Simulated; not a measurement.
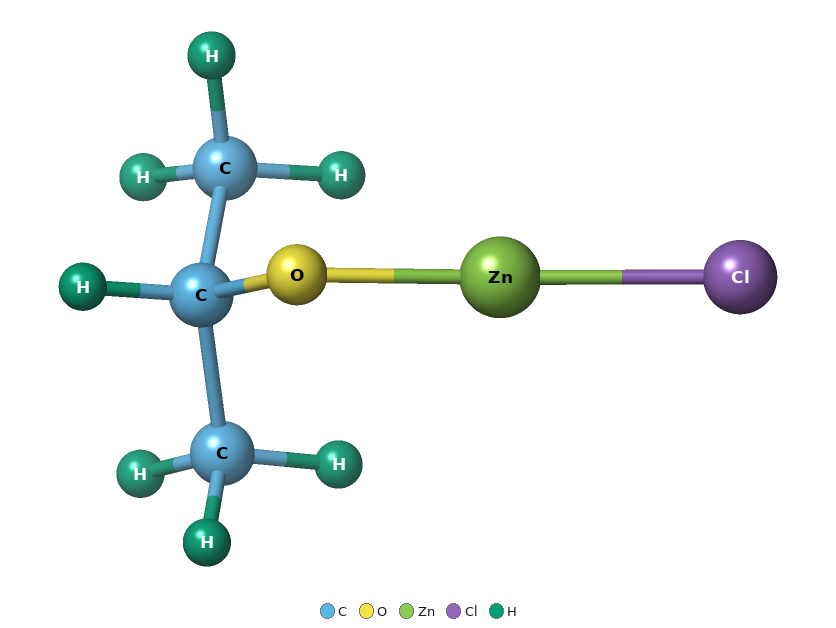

The structure as it stands in the input.

Input:

```yaml
crystal:
  periodic: [false, false, false]
  atoms:
    - {symbol: C, position_ang: [-0.643844, -0.255586, 1.259514]}
    - {symbol: C, position_ang: [0.600884, 0.101827, 0.468938]}
    - {symbol: C, position_ang: [0.923152, -0.949328, -0.576631]}
    - {symbol: O, position_ang: [0.492419, 1.380799, -0.107047]}
    - {symbol: Zn, position_ang: [-0.749322, 1.786143, -1.302539]}
    - {symbol: Cl, position_ang: [-2.145403, 2.424911, -2.715278]}
    - {symbol: H, position_ang: [-0.527870, -1.205824, 1.787202]}
    - {symbol: H, position_ang: [-1.505857, -0.354773, 0.586414]}
    - {symbol: H, position_ang: [-0.867432, 0.522802, 1.991262]}
    - {symbol: H, position_ang: [1.447213, 0.162698, 1.168180]}
    - {symbol: H, position_ang: [0.084128, -1.059019, -1.276485]}
    - {symbol: H, position_ang: [1.103265, -1.927497, -0.123172]}
    - {symbol: H, position_ang: [1.809167, -0.661952, -1.145558]}
basis:
  gaussian: {orbitals: "6-31G*"}
hamiltonian: {xc: {name: PBE}, dispersion: d3bj}
md: {timestep: 0.5 fs, n_steps: 30, ensemble: nvt_nose_hoover, temperature: 500, initial_velocities: maxwell_boltzmann, seed: 828}
```

Command:

```sh
dft run in.yaml --threads 2 --pin off --events-out ev --progress --plain --max-ram 32768MiB --backend cpu
```

What the program printed (its end):

```
mean field -66187.90767687 eV, -2432.3607433497 hartree, gradient 3.5e-5 eV, S^2 0.000000; 1 other end points of the search recorded, 0 dependent functions left out
the calculation of the forces begins
reference -66187.90772144 eV, -2432.3607449877 hartree; 40, 40 occupied and 89, 89 virtual orbitals, 1557 factors
md step    30: t =    15.00 fs  T =   342.3 K  F+E_penalty+E_count = -66188.19669012 eV  E_kin = 0.486722 eV  conserved = -66187.71330863 eV  (30 SCF iters)
Total energy: -66188.19673469 eV, -2432.3713660287 hartree
Atom 0 at    -0.617591    -0.354893     1.393683 Å, force     1.363941     0.368055    -1.811544 eV/Å
Atom 1 at     0.591277     0.063195     0.476003 Å, force    -0.665766     0.029206    -1.035099 eV/Å
Atom 2 at     0.936007    -1.012121    -0.576809 Å, force     0.579487     1.840733    -0.846723 eV/Å
Atom 3 at     0.476619     1.368397    -0.154977 Å, force    -0.202455    -0.367858     0.495567 eV/Å
Atom 4 at    -0.760825     1.846587    -1.296592 Å, force     0.014573    -0.454528     0.119206 eV/Å
Atom 5 at    -2.137228     2.400533    -2.759259 Å, force     0.024314     0.084323     0.022617 eV/Å
Atom 6 at    -0.408077    -1.361382     1.752420 Å, force    -0.092152    -0.318267     0.454145 eV/Å
Atom 7 at    -1.533223    -0.376900     0.791003 Å, force    -0.314411     0.039212    -0.047306 eV/Å
Atom 8 at    -0.677808     0.372927     2.180705 Å, force    -0.352498     0.416700     0.835999 eV/Å
Atom 9 at     1.475152     0.177150     1.085008 Å, force     0.610358     0.064160     0.763019 eV/Å
Atom 10 at     0.112609    -1.140869    -1.279975 Å, force    -0.482038     0.076548    -0.407292 eV/Å
Atom 11 at     1.070787    -1.956094    -0.114043 Å, force     0.499340    -1.399059     0.657520 eV/Å
Atom 12 at     1.860986    -0.712852    -1.186283 Å, force    -0.982694    -0.379225     0.799889 eV/Å
Dipole moment:     0.180744    -0.318128     0.337582 e Å
```

Self-consistency was reached.

The run behind this (13 atoms in its input) took 97 s of wall time on 2 threads of AMD EPYC 7R13. The host was shared, and the program was a development build.
